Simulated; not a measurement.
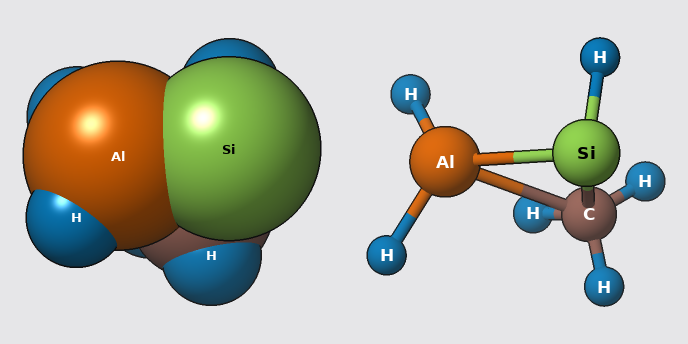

The same structure drawn twice, from different directions.

Charge −1, singlet. The geometry was computed by an optimisation with PBE-D4/def2-SVPD. No frequency run is at hand to confirm it as a minimum.

Description:

Formula CH6AlSi(-). The point group is C1. Coordination, clear cases only: 1 Si trigonal pyramidal.

Cost: the calculation behind this (9 atoms in its input) took 30 s (wall time) on 2 threads of Arm Neoverse V2. The host was shared, so the time is rough. The program was a development build.
